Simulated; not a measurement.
**Y3Cl: one candidate structure**

Aim: relax Y3Cl from this start, Cu3Au (L1_2) type (Pm-3m, No. 221), and see where it ends.

Program: an electronic-structure code. Level of theory: DFT PBE, scalar-relativistic, plane waves, PAW. These are calculated values, not measurements.

**1. The starting structure**

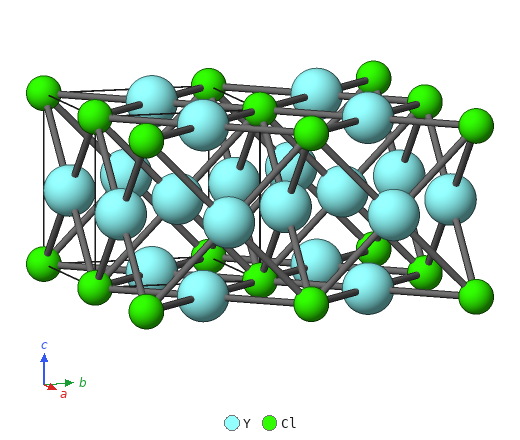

The starting structure, seen slightly off an axis (yttrium light teal, chlorine green). 2×2×1 cells are drawn. Atoms on the faces are drawn again on the opposite ones.

Coordinates:

```
CELL_PARAMETERS angstrom
4.69721 0.00000 0.00000
0.00000 4.69721 0.00000
0.00000 0.00000 4.69721
ATOMIC_POSITIONS crystal
Y 0.00000 0.50000 0.50000
Y 0.50000 0.00000 0.50000
Y 0.50000 0.50000 0.00000
Cl 0.00000 0.00000 0.00000
```

This is candidate A: Cu3Au (L1_2) type (Pm-3m, No. 221).

**2. Probe: one point at the start (candidate A)**

File input.yaml:

```yaml
crystal:
  lattice:
    - [4.6972064886, 0.0, 0.0]
    - [0.0, 4.6972064886, 0.0]
    - [0.0, 0.0, 4.6972064886]
  atoms:
    - { symbol: "Y", position: [0.0, 0.5, 0.5] }
    - { symbol: "Y", position: [0.5, 0.0, 0.5] }
    - { symbol: "Y", position: [0.5, 0.5, 0.0] }
    - { symbol: Cl, position: [0.0, 0.0, 0.0] }
basis:
  ecutwfc: 420
kpoints:
  mp_grid: { grid: [4, 4, 4] }
hamiltonian:
  xc: pbe
scf:
  occupations: { method: gaussian, width: 0.1 }
  lower_state_search: "off"
output:
  forces: true
  stress: true
  eigenvalues: true
```

On the command line:

```bash
$ dft run input.yaml --threads 1 --pin off --max-ram 2560MiB --backend cpu --events-out ev --progress --plain --runs-dir out
```

Output, shortened:

```text
[...]
SCF converged after 6 iterations
Free energy (F): -12625.252725 eV
[...]
E sigma→0 (E₀):  -12625.237810 eV
Entropy (-TS):   -0.029831 eV (-7.458 meV/atom)
Fermi energy:    10.947310 eV
[...]
--- Forces (eV/Å), atoms counted from 1 ---
  atom   1  Y      0.00000000    -0.00000000    -0.00000000
  atom   2  Y      0.00000000    -0.00000000     0.00000000
  atom   3  Y      0.00000000    -0.00000000    -0.00000000
  atom   4  Cl    -0.00000000    -0.00000000     0.00000000
[...]
--- Stress (GPa, compression-positive) ---
        4.866638       0.000000      -0.000000
        0.000000       4.866638       0.000000
       -0.000000       0.000000       4.866638
  P = ⅓ Tr σ = 4.8666 GPa (48.666 kbar)
--- Band table (eV; the first three rows and the last of 10) ---
  k-point 0: bands = ["-31.6812", "-31.5145", "-31.5145", "-12.0398", "-12.0398", "-12.0398", "-11.6264", "-11.6264", "-11.6264", "-11.2469", "-11.2469", "-11.2469", "-6.3335", "5.4154", "5.4154", "5.4154", "7.0970", "9.4433", "9.4433", "9.6225", "10.1043", "10.1043", "10.1043", "13.8225"]
[...]
```

Run time: 2.8 s. Hardware: 1 thread of Intel Xeon Platinum 8259CL at 2.50GHz (Skylake/Cascade Lake), shared host; peak memory 0.38 GiB.

From the probe: pressure 4.9 GPa, largest force 0.00 eV/Å, gap on this mesh none (metal). Stress or forces are large, so a loose relaxation on a coarse mesh comes first.

**3. Rough relaxation on the coarse mesh (candidate A)**

input.yaml, as its differences from that of step 2:

```diff
@@ -23 +23,6 @@
   eigenvalues: true
+relax:
+  adjacent_minimum: "off"
+  f_tol: 0.04
+  max_steps: 70
+  cell: { stress_tol: 0.4 }
```

On the command line:

```bash
$ dft run input.yaml --threads 1 --pin off --max-ram 2560MiB --backend cpu --events-out ev --progress --plain --runs-dir out
```

Output:

```text
Warning: RAYON_NUM_THREADS=1 ignored (pool sized by the plan → 1); use --threads N
Engine: dft, x86_64-unknown-linux-gnu
Pseudopotentials: kind: paw
Pseudopotential: Y, paw, valence charge 11, recommended cutoff 420 eV (normal), Y.paw
Pseudopotential: Cl, paw, valence charge 7, recommended cutoff 420 eV (normal), Cl.paw
Functional definition: PBE
  parameter kappa = 0.804
  parameter beta = 0.06672455060314922
  exchange = pbe_x(kappa = kappa, mu = beta*pi^2/3)
  correlation = pbe_c(beta = beta)
Crystal: 4 atoms, lattice volume = 103.638 Å³
Basis set: ecut = 420 eV, 2007 PW (Γ), exchange–correlation on 64×64×64 points (8 copies of the dense FFT grid, shifted against one another)
Bands: 24, of which v1, the nominal top of the filled ones, is band 20 counted from 1 (19 counted from 0)
Symmetry: 48 space group operations
Space group: Pm-3m (ITA 221), of the structure as read, at distance tolerance 4.7e-5 Å
k-points: 10 of 64
Non-local potential: Y, projectors of the file, l = 0: 3, l = 1: 2, l = 2: 2, l = 3: 1
Non-local potential: Cl, projectors of the file, l = 0: 2, l = 1: 2, l = 2: 2
PAW form: soft (Blöchl's): semilocal exchange-correlation on the pseudo side does not see the compensation charge
PAW one-centre angular grid: Y, 590 points (default); XC on 64 Gauss nodes
PAW one-centre angular grid: Cl, 110 points (default); XC on 64 Gauss nodes
Initial density: superposition of atomic densities (neutral atoms: chi_scale 0, normalization atom), corrected by the library's trained network
Initial wavefunctions: pseudopotential atomic-orbital guess
Functional: x = pbe(κ = 0.804, μ = 0.2195149727645171), c = pbe(β = 0.06672455060314922)
SCF iter   1: F=—  HF=-12625.253881 eV  |F-HF|=—  |Δ(HF+E_count)|=         —  Δρ=4.25e-3  dr2=2.36e-2  ethr=1.77e-3  ⟨swp⟩=5.1  Hψ=934  notcnv=0
preconditioner: auto → Resta (q_TF=auto, 2.328 Å⁻¹)  ε∞=13.4  [insulator: Δε(μ)=0.160 eV  Ē_g=3.880 eV  σ=0.100 eV  W_gap=0.59  n_scr=26 (ndim 8)  ℏωp=13.6 eV  f_vac=0.000  D(μ)=6.05/eV (n_scr^D=56)  ε∞_Penn≈13.4]
SCF iter   2: F=—  HF=-12625.251547 eV  |F-HF|=—  |Δ(HF+E_count)|=   2.33e-3  Δρ=2.35e-3  dr2=5.45e-3  ethr=5.89e-5  ⟨swp⟩=1.8  Hψ=342  notcnv=0
SCF iter   3: F=—  HF=-12625.252577 eV  |F-HF|=—  |Δ(HF+E_count)|=   1.03e-3  Δρ=7.28e-4  dr2=5.86e-4  ethr=1.36e-5  ⟨swp⟩=2.0  Hψ=272  notcnv=0
SCF iter   4: F=—  HF=-12625.252726 eV  |F-HF|=—  |Δ(HF+E_count)|=   1.49e-4  Δρ=1.04e-4  dr2=1.16e-5  ethr=1.46e-6  ⟨swp⟩=2.5  Hψ=327  notcnv=0
SCF iter   5: F=—  HF=-12625.252725 eV  |F-HF|=—  |Δ(HF+E_count)|=   3.20e-7  Δρ=2.29e-5  dr2=5.88e-7  ethr=2.91e-8  ⟨swp⟩=2.4  Hψ=389  notcnv=0
SCF iter   6: F=-12625.252725 eV  HF=-12625.252725 eV  |F-HF|=5.71e-10  |Δ(HF+E_count)|=   1.32e-7  Δρ=3.84e-6  dr2=1.95e-8  ethr=2.50e-10  ⟨swp⟩=5.2  Hψ=934  notcnv=0
SCF 1 converged in 6 iterations: F = -12625.252725 eV  dr2 = 1.95e-8
relax step   1: F+E_penalty+E_count = -12625.25272548 eV  Δ(F+E_penalty+E_count) = +0.000e0 eV  max|allowed force component| = 8.217e-29 eV/Å  Δτ_max = 0.0000 Å  P = +4.867 GPa  Ω = 103.638 Å³  (6 SCF iters, dr2 threshold 1.00e-7 eV, accepted)
Crystal: 4 atoms, lattice volume = 116.915 Å³
Basis set: ecut = 420 eV, 2301 PW (Γ), exchange–correlation on 64×64×64 points (8 copies of the dense FFT grid, shifted against one another)
Initial density: handed on by an earlier stage of this run
Initial wavefunctions: those handed on with the density
iter 1 solved again at ethr=2.17e-3 eV; its pass at ethr=3.10e-3 eV (dr2=8.67e-1 eV) is discarded
SCF iter   1: F=—  HF=-12625.676001 eV  |F-HF|=—  |Δ(HF+E_count)|=         —  Δρ=1.40e-2  dr2=8.76e-1  ethr=2.17e-3  ⟨swp⟩=1.0  Hψ=1237  notcnv=0
preconditioner: auto → Kerker (q_TF=auto, 2.282 Å⁻¹)  [metal: Δε(μ)=0.042 eV  Ē_g=3.981 eV  σ=0.100 eV  W_gap=0.23  n_scr=26 (ndim 8)  ℏωp=12.8 eV  f_vac=0.000  D(μ)=6.30/eV (n_scr^D=56)]
SCF iter   2: F=—  HF=-12625.513941 eV  |F-HF|=—  |Δ(HF+E_count)|=   1.62e-1  Δρ=6.70e-3  dr2=2.54e-1  ethr=2.17e-3  ⟨swp⟩=2.0  Hψ=260  notcnv=0
SCF iter   3: F=—  HF=-12625.449233 eV  |F-HF|=—  |Δ(HF+E_count)|=   6.47e-2  Δρ=2.45e-3  dr2=1.78e-2  ethr=6.35e-4  ⟨swp⟩=1.9  Hψ=366  notcnv=0
SCF iter   4: F=—  HF=-12625.445060 eV  |F-HF|=—  |Δ(HF+E_count)|=   4.17e-3  Δρ=5.43e-4  dr2=4.02e-4  ethr=4.46e-5  ⟨swp⟩=2.0  Hψ=304  notcnv=0
SCF iter   5: F=—  HF=-12625.445218 eV  |F-HF|=—  |Δ(HF+E_count)|=   1.59e-4  Δρ=1.53e-4  dr2=4.60e-5  ethr=1.01e-6  ⟨swp⟩=2.0  Hψ=308  notcnv=0
SCF iter   6: F=—  HF=-12625.445410 eV  |F-HF|=—  |Δ(HF+E_count)|=   1.92e-4  Δρ=2.31e-5  dr2=9.72e-7  ethr=1.15e-7  ⟨swp⟩=2.0  Hψ=320  notcnv=0
SCF iter   7: F=-12625.445410 eV  HF=-12625.445410 eV  |F-HF|=1.44e-8  |Δ(HF+E_count)|=   1.16e-7  Δρ=5.67e-6  dr2=3.98e-8  ethr=1.00e-9  ⟨swp⟩=5.9  Hψ=964  notcnv=0
SCF 2 converged in 7 iterations: F = -12625.445410 eV  dr2 = 3.98e-8
relax step   2: F+E_penalty+E_count = -12625.44541045 eV  Δ(F+E_penalty+E_count) = -1.927e-1 eV  max|allowed force component| = 4.569e-30 eV/Å  Δτ_max = 0.0000 Å  P = +0.157 GPa  Ω = 116.915 Å³  energy of the carried Pulay correction = -2.528e-4 eV  (7 SCF iters, dr2 threshold 4.00e-7 eV, accepted)
Basis set: ecut = 420 eV, 2301 PW (Γ), exchange–correlation on 72×72×72 points (8 copies of the dense FFT grid, shifted against one another)
Initial wavefunctions: pseudopotential atomic-orbital guess (no wavefunctions were taken with the density)
iter 1 solved again at ethr=1.46e-7 eV; its pass at ethr=3.10e-3 eV (dr2=5.83e-5 eV) is discarded
SCF iter   1: F=—  HF=-12625.445651 eV  |F-HF|=—  |Δ(HF+E_count)|=         —  Δρ=5.06e-5  dr2=2.61e-7  ethr=1.46e-7  ⟨swp⟩=3.2  Hψ=1636  notcnv=0
preconditioner: auto → Kerker (q_TF=auto, 2.282 Å⁻¹)  [metal: Δε(μ)=0.039 eV  Ē_g=3.624 eV  σ=0.100 eV  W_gap=0.21  n_scr=26 (ndim 8)  ℏωp=12.8 eV  f_vac=0.000  D(μ)=6.88/eV (n_scr^D=80)]
SCF iter   2: F=—  HF=-12625.445661 eV  |F-HF|=—  |Δ(HF+E_count)|=   9.56e-6  Δρ=2.65e-5  dr2=8.11e-8  ethr=6.53e-10  ⟨swp⟩=2.6  Hψ=398  notcnv=0
SCF iter   3: F=—  HF=-12625.445663 eV  |F-HF|=—  |Δ(HF+E_count)|=   2.03e-6  Δρ=1.48e-6  dr2=2.71e-9  ethr=2.03e-10  ⟨swp⟩=2.4  Hψ=387  notcnv=0
SCF iter   4: F=-12625.445663 eV  HF=-12625.445663 eV  |F-HF|=8.00e-11  |Δ(HF+E_count)|=   1.70e-9  Δρ=5.47e-7  dr2=5.20e-10  ethr=6.40e-12  ⟨swp⟩=4.1  Hψ=731  notcnv=0
SCF 3 converged in 4 iterations: F = -12625.445663 eV  dr2 = 5.20e-10
relax step   3: F+E_penalty+E_count = -12625.44566271 eV  Δ(F+E_penalty+E_count) = -2.523e-4 eV  max|allowed force component| = 4.290e-30 eV/Å  Δτ_max = 0.0000 Å  P = +0.158 GPa  Ω = 116.915 Å³  stress off target by 1.58e-1 GPa  SCF on the basis re-selected at this cell (its energy is not comparable with the rows above)  (4 SCF iters)
basis re-selected at this cell: Δ(F+E_penalty+E_count) = -2.523e-4 eV, ΔP = +0.001 GPa vs the last step (what re-selecting the basis moved, of the pressure what is left beyond the Pulay correction that the steps carried, after the strain that the cell walked since its last selection, with what the two solves' SCF thresholds leave and, on support functions, any second-order correction that the steps lacked; it is no measure of the basis error at this ecutwfc). The dense FFT grid was sized anew with the basis: this SCF ran on 36×36×36 points, the steps before it on 32×32×32, so part of this shift can come from that change (see relax.cell in the input reference). This SCF's stress stands 1.58e-1 GPa from its target on what of the cell is left free (relax.cell.stress_tol is 4.00e-1 GPa) and its largest allowed force component is 4.29e-30 eV/Å (relax.f_tol is 4.00e-2 eV/Å): within both
SCF converged after 4 iterations
Free energy (F): -12625.445663 eV
Harris-Foulkes:  -12625.445663 eV  (|F-HF|=8.00e-11)
Internal energy: -12625.411275 eV  (E = F + TS)
E sigma→0 (E₀):  -12625.428469 eV
Entropy (-TS):   -0.034388 eV (-8.597 meV/atom)
Fermi energy:    9.488446 eV
--- Per-component energies (eV) ---
  E_band       = -363.486924
  E_kinetic    = 1075.580933
  E_local      = -2015.572777  (includes V_loc(G=0)·N_el)
  E_nonlocal   = 180.890570
  E_hartree    = 634.923729
  E_xc         = -625.934339
  E_vxc        = -717.775350  (∫ρ·V_xc dr)
  E_paw        = -9135.118705  (= ΣΔE_a)
  E_vpaw       = -156.457655  (= ΣTr[D̂ρ^β])
  E_aug_tail   = 0.000102  (compensation charges beyond the density's cutoff)
  E_ewald      = -2740.180789
  E_smearing   = -0.034388  (= −TS)
  E_closure    = -0.000000  (closes the sum)
  Σ components = -12625.445663   (vs F -12625.445663, Δ=0.00e0)
--- Forces (eV/Å), atoms counted from 1 ---
  atom   1  Y      0.00000000    -0.00000000     0.00000000
  atom   2  Y     -0.00000000    -0.00000000     0.00000000
  atom   3  Y     -0.00000000    -0.00000000     0.00000000
  atom   4  Cl    -0.00000000     0.00000000    -0.00000000
  max |Σ_I F_I| component: 8.99e-30 eV/Å
--- Stress (GPa, compression-positive) ---
        0.157763      -0.000000       0.000000
       -0.000000       0.157763       0.000000
        0.000000       0.000000       0.157763
  P = ⅓ Tr σ = 0.1578 GPa (1.578 kbar)
--- Band table (eV; the first three rows and the last of 10) ---
  k-point 0: bands = ["-33.4469", "-33.3457", "-33.3457", "-13.6773", "-13.6773", "-13.6773", "-13.4172", "-13.4172", "-13.4172", "-13.1087", "-13.1087", "-13.1087", "-7.3167", "4.3627", "4.3627", "4.3627", "5.6252", "8.2131", "8.2131", "8.2924", "8.8209", "8.8209", "8.8209", "12.1240"]
  k-point 1: bands = ["-33.4340", "-33.3586", "-33.3456", "-13.6362", "-13.6362", "-13.6212", "-13.4331", "-13.4331", "-13.4229", "-13.1861", "-13.1367", "-13.1367", "-7.2883", "3.8292", "4.2817", "4.2817", "6.3746", "8.5091", "8.7231", "8.9605", "9.0263", "9.2929", "9.2929", "11.6169"]
  k-point 2: bands = ["-33.4131", "-33.3794", "-33.3454", "-13.5765", "-13.5765", "-13.5335", "-13.4665", "-13.4665", "-13.4286", "-13.2949", "-13.1658", "-13.1658", "-7.2598", "3.4716", "4.2059", "4.2059", "7.3977", "8.4358", "9.3133", "9.5255", "9.6744", "10.3843", "10.3843", "10.6800"]
  k-point 9: bands = ["-33.3788", "-33.3788", "-33.3788", "-13.7434", "-13.7009", "-13.7009", "-13.7009", "-13.2427", "-13.2427", "-13.2427", "-13.0548", "-13.0548", "-7.2733", "4.0979", "4.0979", "4.0979", "7.7831", "7.7831", "7.7831", "9.3928", "10.3777", "10.7999", "10.7999", "10.7999"]
--- Relaxed structure (2 steps of the walk, 2 accepted, 1 SCFs on fresh bases) ---
  F+E_penalty+E_count = -12625.44566271 eV   max|allowed force component| = 4.290e-30 eV/Å   (the final SCF, on the basis selected at the relaxed cell)
  cell:  # Å, volume = 116.9145 Å³
    - [4.8897815747116, 5.938283995193977e-34, 2.5679065925163146e-33]
    - [5.938283995193977e-34, 4.8897815747116, 0.0]
    - [2.5679065925163146e-33, 0.0, 4.8897815747116]
  atoms:
    - { symbol: Y, position: [-7.516960502543943e-34, 0.5, 0.5] }
    - { symbol: Y, position: [0.5, 7.516960502543942e-35, 0.5] }
    - { symbol: Y, position: [0.5, 0.5, -3.416800228429065e-35] }
    - { symbol: Cl, position: [3.4168002284290648e-34, 2.050080137057439e-35, 1.0250400685287196e-34] }
```

It took 7.8 s on 1 thread of Intel Xeon Platinum 8259CL at 2.50GHz (Skylake/Cascade Lake), shared host; peak memory 0.41 GiB.

Step by step:

```
step  E - E(step 1) (eV/cell)  largest force component (eV/Å)  pressure (GPa)  volume (Å³)
   1                   0.0000                          0.0000            4.87       103.64
   2                  -0.1927                          0.0000            0.16       116.91
   3                  -0.1929                          0.0000            0.16       116.91
```

Step 1 is the start. Step 3 repeats the geometry before it on a plane-wave basis chosen anew for that cell, so its energy need not be comparable with the rows above.

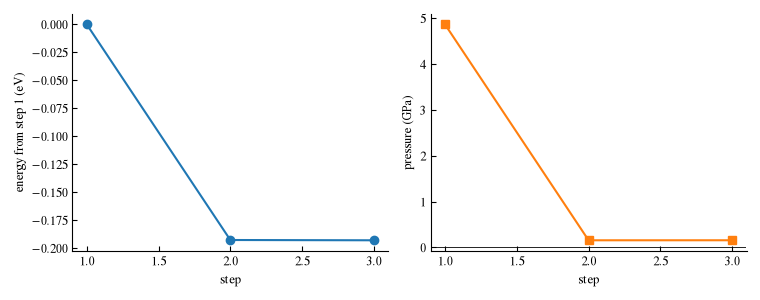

Energy and pressure along the relaxation.

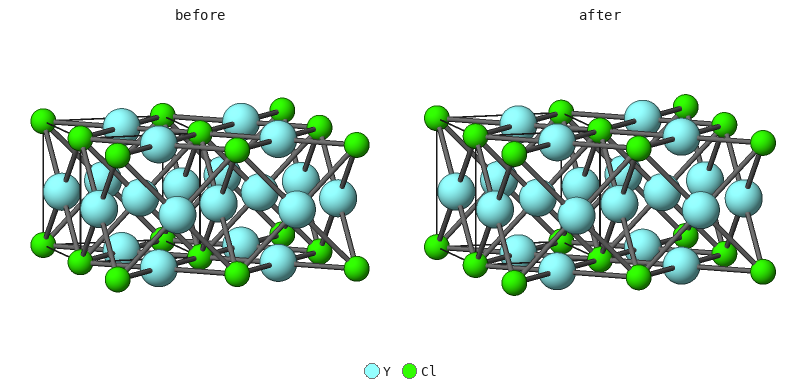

Before and after, at one scale.

|  | before | after | change |
| --- | --- | --- | --- |
| a (Å) | 4.697 | 4.890 | +4.1 % |
| b (Å) | 4.697 | 4.890 | +4.1 % |
| c (Å) | 4.697 | 4.890 | +4.1 % |
| volume (Å³/atom) | 25.91 | 29.23 | +12.8 % |
| shortest distance (Å) | 3.321 | 3.458 | +4.1 % |
| space group (0.01 Å) | Pm-3m | Pm-3m | same |

The run keeps the 48 symmetry operations of the start, so it could not have lowered the symmetry.

**4. Full relaxation (candidate A)**

File input.yaml:

```yaml
crystal:
  lattice:
    - [4.8897815747, 0.0, 0.0]
    - [0.0, 4.8897815747, 0.0]
    - [0.0, 0.0, 4.8897815747]
  atoms:
    - { symbol: "Y", position: [0.0, 0.5, 0.5] }
    - { symbol: "Y", position: [0.5, 0.0, 0.5] }
    - { symbol: "Y", position: [0.5, 0.5, 0.0] }
    - { symbol: Cl, position: [0.0, 0.0, 0.0] }
basis:
  ecutwfc: 420
kpoints:
  mp_grid: { grid: [10, 10, 10] }
hamiltonian:
  xc: pbe
scf:
  occupations: { method: gaussian, width: 0.1 }
output:
  forces: true
  stress: true
  eigenvalues: true
relax:
  adjacent_minimum: "off"
  f_tol: 0.01
  max_steps: 80
  cell: { stress_tol: 0.05 }
```

On the command line:

```bash
$ dft run input.yaml --threads 1 --pin off --max-ram 2560MiB --backend cpu --events-out ev --progress --plain --runs-dir out
```

Output, shortened:

```text
Warning: RAYON_NUM_THREADS=1 ignored (pool sized by the plan → 1); use --threads N
[...]
[... 4 set-up lines as earlier in the session ...]
[...]
Crystal: 4 atoms, lattice volume = 116.915 Å³
Basis set: ecut = 420 eV, 2301 PW (Γ), exchange–correlation on 72×72×72 points (8 copies of the dense FFT grid, shifted against one another)
Bands: 24, of which v1, the nominal top of the filled ones, is band 20 counted from 1 (19 counted from 0)
[... 1 set-up line as earlier in the session ...]
Space group: Pm-3m (ITA 221), of the structure as read, at distance tolerance 4.9e-5 Å
k-points: 56 of 1000
[...]
SCF iter   1: F=—  HF=-12625.411724 eV  |F-HF|=—  |Δ(HF+E_count)|=         —  Δρ=3.92e-3  dr2=3.23e-2  ethr=1.77e-3  ⟨swp⟩=4.7  Hψ=5319  notcnv=0
[...]
        0.043636      -0.000000      -0.000000
       -0.000000       0.043636      -0.000000
       -0.000000      -0.000000       0.043636
  P = ⅓ Tr σ = 0.0436 GPa (0.436 kbar)
--- Band table (eV; the first three rows and the last of 56) ---
[... band rows left out ...]
[...]
--- Relaxed structure (2 steps of the walk, 2 accepted, 1 SCFs on fresh bases) ---
  F+E_penalty+E_count = -12625.40639728 eV   max|allowed force component| = 2.978e-29 eV/Å   (the final SCF, on the basis selected at the relaxed cell)
  cell:  # Å, volume = 117.6209 Å³
    - [4.89960965821285, -6.419766481290786e-35, 3.209883240645393e-35]
    - [-6.419766481290786e-35, 4.89960965821285, 0.0]
    - [3.209883240645393e-35, 0.0, 4.89960965821285]
  atoms:
    - { symbol: Y, position: [-1.0769836262076674e-36, 0.49999999999999994, 0.49999999999999994] }
    - { symbol: Y, position: [0.49999999999999994, -1.1539110280796525e-37, 0.49999999999999994] }
    - { symbol: Y, position: [0.49999999999999994, 0.49999999999999994, -5.128493458131753e-37] }
    - { symbol: Cl, position: [-1.0769836262076681e-36, -1.2821233645329403e-38, 3.077096074879052e-37] }
```

Wall time 46 s (1 thread of Intel Xeon Platinum 8259CL at 2.50GHz (Skylake/Cascade Lake), shared host); peak memory 0.5 GiB.

The steps of the relaxation:

| step | energy from step 1 (eV/cell) | largest force component (eV/Å) | pressure (GPa) | volume (Å³) |
| --- | --- | --- | --- | --- |
| 1 | 0.0000 | 0.0000 | 0.23 | 116.91 |
| 2 | -0.0006 | 0.0000 | 0.04 | 117.62 |
| 3 | -0.0006 | 0.0000 | 0.04 | 117.62 |

Step 1 is the start. Step 3 repeats the geometry before it on a plane-wave basis chosen anew for that cell, so its energy need not be comparable with the rows above.

|  | before | after | change |
| --- | --- | --- | --- |
| a (Å) | 4.890 | 4.900 | +0.2 % |
| b (Å) | 4.890 | 4.900 | +0.2 % |
| c (Å) | 4.890 | 4.900 | +0.2 % |
| volume (Å³/atom) | 29.23 | 29.41 | +0.6 % |
| shortest distance (Å) | 3.458 | 3.465 | +0.2 % |
| space group (0.01 Å) | Pm-3m | Pm-3m | same |

Forces and stress were held to the start's 48 operations: a distortion of lower symmetry was not tested.

**5. Stability test: the unmoved cell on a coarse mesh (candidate A)**

File input.yaml:

```yaml
crystal:
  lattice:
    - [-4.8996096582, 0.0, 0.0]
    - [0.0, 0.0, -4.8996096582]
    - [0.0, -9.7992193164, 0.0]
  atoms:
    - { symbol: "Y", position: [0.0, 0.5, 0.75] }
    - { symbol: "Y", position: [0.0, 0.5, 0.25] }
    - { symbol: "Y", position: [0.5, 0.5, 0.5] }
    - { symbol: "Y", position: [0.5, 0.5, 0.0] }
    - { symbol: "Y", position: [0.5, 1.0, 0.75] }
    - { symbol: "Y", position: [0.5, 1.0, 0.25] }
    - { symbol: Cl, position: [1.0, 1.0, 0.5] }
    - { symbol: Cl, position: [1.0, 1.0, 0.0] }
basis:
  ecutwfc: 420
kpoints:
  mp_grid: { grid: [6, 6, 4] }
hamiltonian:
  xc: pbe
scf:
  occupations: { method: gaussian, width: 0.1 }
output:
  forces: true
  stress: true
  eigenvalues: true
```

On the command line:

```bash
$ dft run input.yaml --threads 1 --pin off --max-ram 2560MiB --backend cpu --events-out ev --progress --plain --runs-dir out
```

Output, shortened:

```text
Warning: RAYON_NUM_THREADS=1 ignored (pool sized by the plan → 1); use --threads N
[...]
[... 4 set-up lines as earlier in the session ...]
[...]
Crystal: 8 atoms, lattice volume = 235.242 Å³
Basis set: ecut = 420 eV, 4597 PW (Γ), exchange–correlation on 72×72×144 points (8 copies of the dense FFT grid, shifted against one another)
Bands: 48, of which v1, the nominal top of the filled ones, is band 40 counted from 1 (39 counted from 0)
Symmetry: 32 space group operations
Space group: Pm-3m (ITA 221), of the structure as read, at distance tolerance 6.2e-5 Å
k-points: 30 of 144
[...]
SCF iter   1: F=—  HF=-25250.823810 eV  |F-HF|=—  |Δ(HF+E_count)|=         —  Δρ=3.96e-3  dr2=6.83e-2  ethr=1.77e-3  ⟨swp⟩=7.1  Hψ=5882  notcnv=0
[...]
SCF converged after 7 iterations
Free energy (F): -25250.817821 eV
[...]
E sigma→0 (E₀):  -25250.782567 eV
Entropy (-TS):   -0.070509 eV (-8.814 meV/atom)
Fermi energy:    9.455602 eV
[...]
--- Forces (eV/Å), atoms counted from 1 ---
  atom   1  Y      0.00000000     0.00000000     0.00000000
  atom   2  Y      0.00000000     0.00000000     0.00000000
  atom   3  Y     -0.00000000    -0.00000000     0.00000000
  atom   4  Y     -0.00000000     0.00000000     0.00000000
  atom   5  Y      0.00000000     0.00000000     0.00000000
  atom   6  Y      0.00000000     0.00000000     0.00000000
  atom   7  Cl    -0.00000000     0.00000000     0.00000000
  atom   8  Cl    -0.00000000     0.00000000     0.00000000
[...]
--- Stress (GPa, compression-positive) ---
        0.034495       0.000000      -0.000000
        0.000000      -0.180417       0.000000
       -0.000000       0.000000       0.034495
  P = ⅓ Tr σ = -0.0371 GPa (-0.371 kbar)
--- Band table (eV; the first three rows and the last of 30) ---
[...]
```

Run time: 37 s. Hardware: 1 thread of Intel Xeon Platinum 8259CL at 2.50GHz (Skylake/Cascade Lake), shared host; peak memory 0.62 GiB.

The cell is 2 times the relaxed one, so that distortions of longer period can show.

[end of part 1 of 2]
